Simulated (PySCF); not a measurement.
# GeH2I (SMILES [GeH2][I]) at 3 levels

Wanted: a comparison of 3 runs (UHF/def2-SVP, UB2PLYP/STO-3G, UBLYP/STO-3G) of GeH2I. The job is set up through a Python script.

The calculation is run with PySCF 2.14.0.

**1. The molecule**

GeH2I has 4 atoms, charge 0, and is taken as a doublet. As SMILES, `[GeH2][I]`. The shape is that of a PBE0-D4/def2-TZVP optimisation.

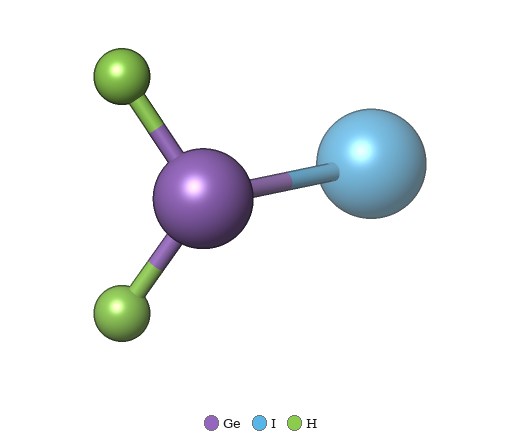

Viewed from a chosen angle; germanium purple, iodine blue, hydrogen green.

**2. Energy and gradient at UHF/def2-SVP (core potential) (run 1)**

The input, run.py:

```python
# [GeH2][I]
import pyscf.grad
from pyscf import gto

mol = gto.Mole()
mol.atom = 'Ge -0.030800 -0.331300 -0.438800; I 1.489500 -0.164100 1.550100; H -1.466600 -0.566900 0.084900; H 0.063500 1.001900 -1.216500'
mol.verbose = 4
mol.ecp = {'I': 'def2-svp'}
mol.basis = 'def2-svp'
mol.spin = 1
mol.max_memory = 1860
mol.build()

calc0 = mol.UHF()
calc0.conv_tol = 1e-10
calc0.kernel()
if not calc0.converged:
    calc0 = calc0.newton().run(calc0.mo_coeff, calc0.mo_occ)

e_final = calc0.e_tot
print('Final energy', e_final)
grad = calc0.Gradients().kernel()
dip = calc0.dip_moment()
pop, q = calc0.mulliken_pop()
```

On the command line:

```bash
$ OMP_NUM_THREADS=1 python run.py
```

Log:

```text
PySCF version 2.14.0

[... 104 lines left out ...]
converged SCF energy = -2372.92592544997  <S^2> = 0.75525944  2S+1 = 2.0052525
Final energy -2372.925925449968
[... 1 line left out ...]
******** <class 'pyscf.grad.uhf.Gradients'> for <class 'pyscf.scf.uhf.UHF'> ********
unit = Eh/Bohr
--------------- UHF gradients ---------------
         x                y                z
0 Ge     0.0080630103    -0.0038443012     0.0048194499
1 I    -0.0047121434    -0.0000171119    -0.0055618149
2 H    -0.0036670869    -0.0001042678     0.0020604965
3 H     0.0003162200     0.0039656808    -0.0013181316
----------------------------------------------
Dipole moment(X, Y, Z, Debye): -1.07571, -0.19423, -1.49892
 ** Mulliken pop       alpha | beta **
pop of  0 Ge 1s        0.99997 | 0.99997
pop of  0 Ge 2s        0.99990 | 0.99988
pop of  0 Ge 3s        0.99820 | 0.99758
[... 65 lines of this table left out ...]
In total            30.00000 | 29.00000
 ** Mulliken atomic charges   ( Nelec_alpha | Nelec_beta ) **
charge of  0Ge =      0.40301  (    16.22626     15.37073 )
charge of  1I =     -0.23993  (    12.65096     12.58897 )
charge of  2H =     -0.08154  (     0.56139      0.52015 )
charge of  3H =     -0.08154  (     0.56139      0.52016 )
```

Wall time 6 s (1 thread of Arm Neoverse V1, shared host); peak memory 0.14 GiB.

**3. The energy at UB2PLYP/STO-3G (run 2)**

The input, input.xyz:

```xyz
4

Ge    -0.030800    -0.331300    -0.438800
I      1.489500    -0.164100     1.550100
H     -1.466600    -0.566900     0.084900
H      0.063500     1.001900    -1.216500
```

The input, input.py:

```python
from pyscf import gto, dft, mp

mol = gto.M(
    atom='input.xyz',
    basis='sto-3g',
    max_memory=1860,
    spin=1,
    verbose=3,
)

calc0 = dft.UKS(mol, xc='0.53*HF + 0.47*B88, 0.73*LYP')
calc0.conv_tol = 1e-10
calc0.grids.level = 5
calc0.kernel()
if not calc0.converged:
    calc0 = calc0.newton().run(calc0.mo_coeff, calc0.mo_occ)

pt = mp.MP2(calc0, frozen=27).run()
etot = calc0.e_tot + 0.27 * pt.e_corr
print('PT2 part  %.8f' % (0.27 * pt.e_corr))
print('E = %.10f Eh' % etot)
calc0.analyze()
```

On the command line:

```bash
$ OMP_NUM_THREADS=1 python input.py
```

Log:

```text
WARN: HOMO -0.514785856076831 >= LUMO -0.514785856076829

converged SCF energy = -8906.22327614512  <S^2> = 0.75141573  2S+1 = 2.0014152
E(UMP2) = -8906.26937443733  E_corr = -0.046098292207111
E(SCS-UMP2) = -8906.27542900763  E_corr = -0.0521528625080678
PT2 part  -0.01244654
E = -8906.2357226840 Eh
**** MO energy ****
                             alpha | beta                alpha | beta
MO #1   energy= -1157.87569195061  | -1157.87560492499  occ= 1 | 1
MO #2   energy= -396.793861756874  | -396.792257349406  occ= 1 | 1
MO #3   energy= -174.384273516239  | -174.384208373551  occ= 1 | 1
MO #4   energy= -166.186049963442  | -166.185951678517  occ= 1 | 1
MO #5   energy= -166.185091629259  | -166.184948462521  occ= 1 | 1
MO #6   energy= -166.184965344856  | -166.184934464849  occ= 1 | 1
MO #7   energy= -48.9574087716307  | -48.9557431161704  occ= 1 | 1
MO #8   energy= -44.3628391939584  | -44.3602283998355  occ= 1 | 1
MO #9   energy= -44.3606816753445  | -44.3593340721523  occ= 1 | 1
MO #10  energy= -44.3601536763632  | -44.358762437076   occ= 1 | 1
[... 33 lines of this table left out ...]
MO #44  energy= -0.178271236743028 | 0.0397561481241222 occ= 1 | 0
MO #45  energy= 0.186199350539718  | 0.208322139773422  occ= 0 | 0
MO #46  energy= 0.351516970112639  | 0.371782831745786  occ= 0 | 0
MO #47  energy= 0.370702677355162  | 0.399900607881516  occ= 0 | 0

To work with the spin densities directly, `use mulliken_meta_spin()` only printing them here.

 ** Mulliken spin pop alpha/beta on meta-lowdin orthogonal AOs **
 ** Mulliken Spin Density (per atom)  **
spin density of  0 Ge =      0.87358
spin density of  1 I =      0.08271
spin density of  2 H =      0.02186
spin density of  3 H =      0.02185
 ** Mulliken pop alpha/beta on meta-lowdin orthogonal AOs **
 ** Mulliken atomic charges   ( Nelec_alpha | Nelec_beta ) **
charge of  0Ge =      0.29160  (    16.29099     15.41741 )
charge of  1I =     -0.12577  (    26.60424     26.52153 )
charge of  2H =     -0.08291  (     0.55239      0.53053 )
charge of  3H =     -0.08292  (     0.55238      0.53053 )
Dipole moment(X, Y, Z, Debye): -1.27575, -0.26241, -1.81614
```

Run time: 9 s. Hardware: 1 thread of Arm Neoverse V1, shared host; peak memory 0.32 GiB.

**4. Energy and forces at UBLYP/STO-3G (run 3)**

The input, input.py:

```python
import pyscf.grad
from pyscf import gto, dft

mol = gto.Mole()
mol.atom = 'Ge -0.030800 -0.331300 -0.438800; I 1.489500 -0.164100 1.550100; H -1.466600 -0.566900 0.084900; H 0.063500 1.001900 -1.216500'
mol.max_memory = 1860
mol.basis = 'sto-3g'
mol.spin = 1
mol.verbose = 3
mol.build()

mf = dft.UKS(mol, xc='blyp')
mf.grids.level = 5
mf.conv_tol = 1e-10
mf.kernel()
if not mf.converged:
    mf = mf.newton().run(mf.mo_coeff, mf.mo_occ)

etot = mf.e_tot
print(f'total energy: {etot:.8f} hartree')
grad = mf.Gradients().kernel()
dip = mf.dip_moment()
pop, q = mf.mulliken_pop()
```

On the command line:

```bash
$ OMP_NUM_THREADS=1 python input.py
```

Log:

```text
WARN: HOMO -0.538033115174733 >= LUMO -0.538033115174717

converged SCF energy = -8906.82968332688  <S^2> = 0.75074094  2S+1 = 2.0007408
total energy: -8906.82968333 hartree
--------------- UKS gradients ---------------
         x                y                z
0 Ge     0.0353371607    -0.0278284529     0.0079906085
1 I     0.0021887145    -0.0007500039     0.0017831163
2 H    -0.0406920596    -0.0082118341     0.0137996675
3 H     0.0031680418     0.0367521128    -0.0234999435
----------------------------------------------
Dipole moment(X, Y, Z, Debye): -0.91021,  0.10016, -0.94934
 ** Mulliken pop       alpha | beta **
pop of  0 Ge 1s        0.99999 | 0.99999
pop of  0 Ge 2s        0.99962 | 0.99945
pop of  0 Ge 3s        0.99887 | 0.99825
pop of  0 Ge 4s        0.82687 | 0.70123
pop of  0 Ge 2px       0.99977 | 0.99974
pop of  0 Ge 2py       0.99984 | 0.99973
pop of  0 Ge 2pz       0.99978 | 0.99973
pop of  0 Ge 3px       0.98801 | 0.98627
pop of  0 Ge 3py       0.99182 | 0.98508
pop of  0 Ge 3pz       0.98816 | 0.98529
pop of  0 Ge 4px       0.46460 | 0.37508
pop of  0 Ge 4py       0.63562 | 0.28192
pop of  0 Ge 4pz       0.47394 | 0.31505
pop of  0 Ge 3dxy      0.99647 | 0.99265
pop of  0 Ge 3dyz      0.98051 | 0.93262
pop of  0 Ge 3dz^2     0.99332 | 0.98956
pop of  0 Ge 3dxz      0.97689 | 0.97924
pop of  0 Ge 3dx2-y2    0.97128 | 0.96611
pop of  1 I 1s        1.00000 | 1.00000
pop of  1 I 2s        0.99998 | 0.99998
pop of  1 I 3s        0.99986 | 0.99986
pop of  1 I 4s        1.00016 | 1.00017
pop of  1 I 5s        0.97854 | 0.97810
pop of  1 I 2px       1.00001 | 1.00001
pop of  1 I 2py       1.00000 | 1.00001
pop of  1 I 2pz       1.00002 | 1.00002
pop of  1 I 3px       0.99971 | 0.99972
pop of  1 I 3py       0.99998 | 0.99984
pop of  1 I 3pz       0.99958 | 0.99946
pop of  1 I 4px       0.99917 | 0.99920
pop of  1 I 4py       0.99995 | 0.99946
pop of  1 I 4pz       0.99880 | 0.99842
pop of  1 I 5px       0.85752 | 0.86287
pop of  1 I 5py       0.99230 | 0.90537
pop of  1 I 5pz       0.79347 | 0.72721
pop of  1 I 3dxy      1.00000 | 1.00000
pop of  1 I 3dyz      1.00000 | 1.00000
pop of  1 I 3dz^2     0.99999 | 0.99999
pop of  1 I 3dxz      0.99996 | 0.99996
pop of  1 I 3dx2-y2    0.99999 | 0.99999
pop of  1 I 4dxy      0.99997 | 0.99996
pop of  1 I 4dyz      0.99996 | 0.99994
pop of  1 I 4dz^2     0.99973 | 0.99971
pop of  1 I 4dxz      0.99914 | 0.99914
pop of  1 I 4dx2-y2    0.99986 | 0.99985
pop of  2 H 1s        0.54849 | 0.52239
pop of  3 H 1s        0.54849 | 0.52240
In total            44.00000 | 43.00000
 ** Mulliken atomic charges   ( Nelec_alpha | Nelec_beta ) **
charge of  0Ge =      0.22766  (    16.28535     15.48699 )
charge of  1I =     -0.08589  (    26.61767     26.46822 )
charge of  2H =     -0.07088  (     0.54849      0.52239 )
charge of  3H =     -0.07089  (     0.54849      0.52240 )
```

It took 13 s on 1 thread of Arm Neoverse V1, shared host; peak memory 0.51 GiB.

**5. Overview of the runs**

```csv
run,level,task,core potential,energy (Eh),dipole moment (D),HOMO energy (eV),LUMO energy (eV),wall time
1,UHF/def2-SVP (core potential),gradient,def2-svp,-2372.925925,1.86,-9.04,0.28,6 s
2,UB2PLYP/STO-3G,energy,–,-8906.235723,2.23,-4.85,1.08,9 s
3,UBLYP/STO-3G,gradient,–,-8906.829683,1.32,-2.44,-1.42,13 s
```

**6. Summary of results**

| quantity | value |
| --- | --- |
| run 3: total energy | -8906.82968 Eh |
| run 3: dipole moment | 1.32 D |
| run 3: HOMO energy (highest over α and β) | -2.44 eV |
| run 3: LUMO energy (lowest over α and β) | -1.42 eV |
| run 3: ⟨S²⟩ | 0.751 |
| run 3: largest force on an atom | 2.349 eV/Å |

The dipole moment (its size) runs from 1.32 D (UBLYP/STO-3G) to 2.23 D (UB2PLYP/STO-3G). A double hybrid's value is that of its SCF part. Totals of different functionals can't be ranked against each other. Some runs of one species differ in core potentials or relativity; totals across that change don't compare. In runs 2, 3 the basis is minimal, so the values are rough. In runs 2, 3 relativity is left out where basis or elements ask for it. All runs together took 28 s, the longest 13 s.
